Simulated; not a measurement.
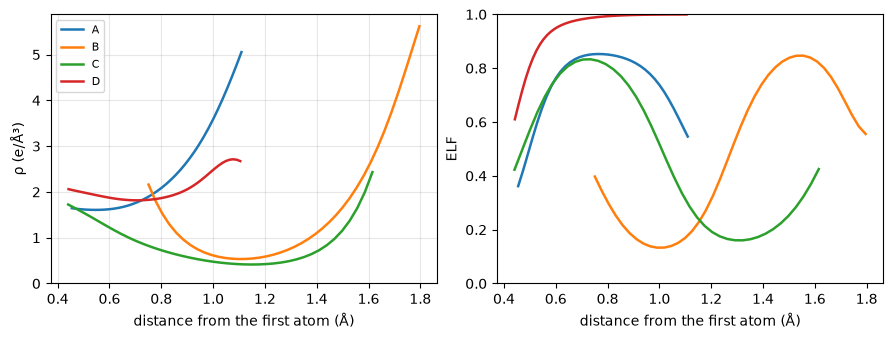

Figure 1: CH$_{2}$In$_{2}$O. Electron density and ELF along straight lines between neighbouring atoms. The curves leave out the atomic cores.

Geometry: B3LYP-D3(BJ)/def2-SVP; core potentials replace the inner electrons of In.

Method: isolated molecule in a Gaussian basis; Kohn-Sham density functional theory, functional PBE0.

```yaml
atoms:
  - { symbol: C, position_ang: [-2.0857, 0.4720, 0.5531] }
  - { symbol: In, position_ang: [-2.3517, -1.8612, 0.6259] }
  - { symbol: In, position_ang: [-2.7642, 1.8870, -1.7301] }
  - { symbol: O, position_ang: [-2.6210, 0.0025, -0.7157] }
  - { symbol: H, position_ang: [-2.7760, 1.1046, 1.1398] }
  - { symbol: H, position_ang: [-1.0641, 0.8892, 0.4973] }
```

### Which curve belongs to which contact (C–H, C–In, C–O and In–O)? The first atom named is at distance zero.

Curve A: C–O (1.46 Å): ρ at the midpoint is about 1.8 e/Å³, with its minimum of 1.6 e/Å³ about 0.5 Å from C; the ELF peaks at about 0.85 between the atoms: a shared but strongly polarised pair. Curve B: In–O (2.14 Å): ρ at the midpoint is about 0.54 e/Å³; the ELF peaks at about 0.85 in the valence shell of O, 0.6 Å from its nucleus, and drops to about 0.15 between the two atoms. Curve C: C–In (2.35 Å): the density is about 0.42 e/Å³ at the midpoint; the ELF peaks at about 0.85 in the valence shell of C, 0.7 Å from its nucleus, and drops to about 0.15 between the two atoms. Curve D: C–H (1.10 Å): ρ at the midpoint is about 1.9 e/Å³; the ELF climbs to about 1 towards the hydrogen, as it does in any bond to H: a covalent bond by its length.

Cost: the run behind this (6 atoms in its input) took 8.4 s on one thread of Intel Xeon 6975P-C (Granite Rapids). Launch command: `dft run input.yaml --threads 1 --pin off --max-ram 2610MiB --events-out events.jsonl --progress --plain --runs-dir runs`. The host was shared, and the program was a development build.
